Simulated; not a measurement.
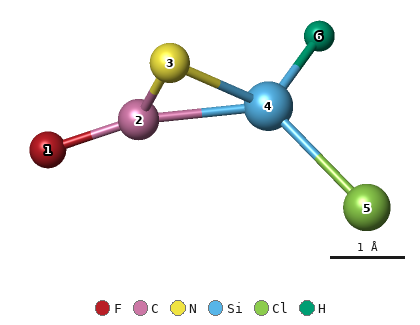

**Figure 1.** The structure as given in the input (ball-and-stick view, seen at a tilt; atoms are numbered from 1 in the order of the input).

# Frequency calculation, with input and output: CHClFNSi

- system: CHClFNSi, SMILES FC1=N[SiH]1Cl
- method: PBE/def2-SVP, RKS

The geometry was optimised with PBE/def2-SVP. Figures and captions count atoms from 1; the log counts them from 0 in places.

Input:
```yaml
crystal:
  periodic: [false, false, false]
  atoms:
    - {symbol: F, position_ang: [0.153821, -2.307345, -0.648721]}
    - {symbol: C, position_ang: [0.231408, -1.058757, -0.213589]}
    - {symbol: N, position_ang: [1.267635, -0.401283, 0.166416]}
    - {symbol: Si, position_ang: [-0.259078, 0.597003, 0.236487]}
    - {symbol: Cl, position_ang: [-0.531421, 2.103363, -1.139128]}
    - {symbol: H, position_ang: [-0.820364, 1.003119, 1.552436]}
basis:
  gaussian: {orbitals: def2-SVP}
hamiltonian: {xc: pbe}
phonons: {temperatures: {t_min: 298.15, t_max: 298.15, t_step: 1}}
```

Machine: 1 thread of Arm Neoverse V2, 24 GiB of memory available, shared host.

Run as:
```bash
dft run job.yaml --threads 1 --pin off --max-ram 3480MiB --events-out events.jsonl --progress --plain --runs-dir runs
```

Log:
```
Functional definition: PBE
  name "PBE"
  parameter kappa = 0.804
  parameter beta = 0.06672455060314922
  exchange = pbe_x(kappa = kappa, mu = beta*pi^2/3)
  correlation = pbe_c(beta = beta)
927 factors; their error is unknown
mean field evaluation 1: about -25628.1808 eV, gradient 5.5e1 eV
mean field evaluation 2: about -25552.7379 eV, gradient 1.5e2 eV
mean field evaluation 4: about -25634.7074 eV, gradient 1.3e1 eV
mean field evaluation 8: about -25635.0677 eV, gradient 1.4e-1 eV
mean field evaluation 16: about -25634.9917 eV, gradient 3.6e-4 eV
mean field -25634.99174331 eV, -942.0685705452 hartree, gradient 2.0e-5 eV, S^2 0.000000; 0 other end points of the search recorded, 0 dependent functions left out
the calculation of the forces begins
reference -25634.99176813 eV, -942.0685714571 hartree; 27, 27 occupied and 56, 56 virtual orbitals, 927 factors
these checks for a lower state are left out or cut short: stability, starts, cluster_reference, orbital_swaps, neighbouring_geometries, increment
927 factors; their error is unknown
mean field -25634.99172890 eV, -942.0685700155 hartree, gradient 2.2e-6 eV, S^2 0.000000; 0 other end points of the search recorded, 0 dependent functions left out
[... from here on the field's lines of each further geometry are left out, up to the last ...]
the calculation of the forces begins
reference -25634.99172287 eV, -942.0685697942 hartree; 27, 27 occupied and 56, 56 virtual orbitals, 927 factors
these checks for a lower state are left out or cut short: stability, starts, cluster_reference, orbital_swaps, neighbouring_geometries, increment
927 factors; their error is unknown
mean field -25634.99169774 eV, -942.0685688705 hartree, gradient 1.3e-6 eV, S^2 0.000000; 0 other end points of the search recorded, 0 dependent functions left out
the calculation of the forces begins
reference -25634.99172255 eV, -942.0685697823 hartree; 27, 27 occupied and 56, 56 virtual orbitals, 927 factors
Total energy: -25634.99176813 eV, -942.0685714571 hartree
Atom 0 at     0.153821    -2.307345    -0.648721 Å, force    -0.000069    -0.000071    -0.000005 eV/Å
Atom 1 at     0.231408    -1.058757    -0.213589 Å, force     0.000150     0.000409     0.000038 eV/Å
Atom 2 at     1.267635    -0.401283     0.166416 Å, force    -0.000278     0.000012    -0.000008 eV/Å
Atom 3 at    -0.259078     0.597003     0.236487 Å, force     0.000183    -0.000142    -0.000102 eV/Å
Atom 4 at    -0.531421     2.103363    -1.139128 Å, force     0.000019    -0.000171     0.000067 eV/Å
Atom 5 at    -0.820364     1.003119     1.552436 Å, force    -0.000005    -0.000037     0.000010 eV/Å
Dipole moment:    -0.349440     0.161554     0.152139 e Å
Vibrations: 135.39 216.35 350.51 422.91 521.03 552.51 706.74 725.46 803.16 1258.40 1633.72 2245.85 cm⁻¹, zero-point energy 0.593391 eV
```

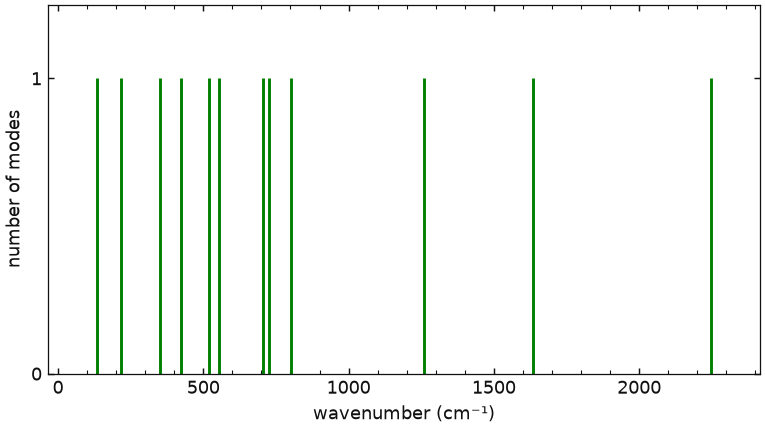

**Figure 2.** Harmonic vibrational wavenumbers from the force constants; neighbouring modes closer than 10 cm⁻¹ are counted in one stick. 12 modes from 135 to 2246 cm⁻¹, none imaginary.

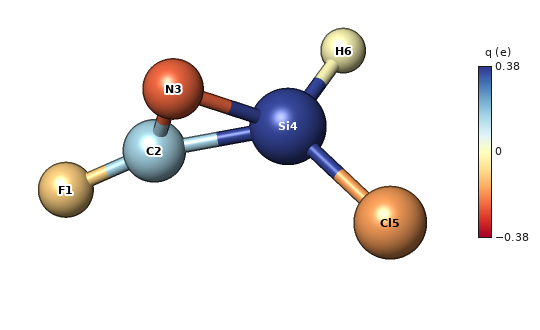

**Figure 3.** Mulliken charges, as the colour of each atom (ball-and-stick view, seen at a tilt; atoms are numbered from 1 in the order of the input; Mulliken charges depend strongly on the basis). By element: F −0.10, C +0.16, N −0.23, Si +0.36, Cl −0.17 and H −0.01 e.

Results in brief:

```json
{"quantity": "outcome", "value": "converged"}
{"quantity": "total energy", "value": "−942.068571 hartree"}
{"quantity": "basis functions", "value": "83"}
{"quantity": "largest force", "value": "0.000 eV/Å"}
{"quantity": "zero-point energy", "value": "0.021807 hartree"}
{"quantity": "dipole moment", "value": "1.99 D"}
{"quantity": "wavenumbers, lowest and highest", "value": "135 and 2246 cm⁻¹"}
{"quantity": "wall time", "value": "43 s"}
{"quantity": "peak memory", "value": "0.11 GiB"}
```
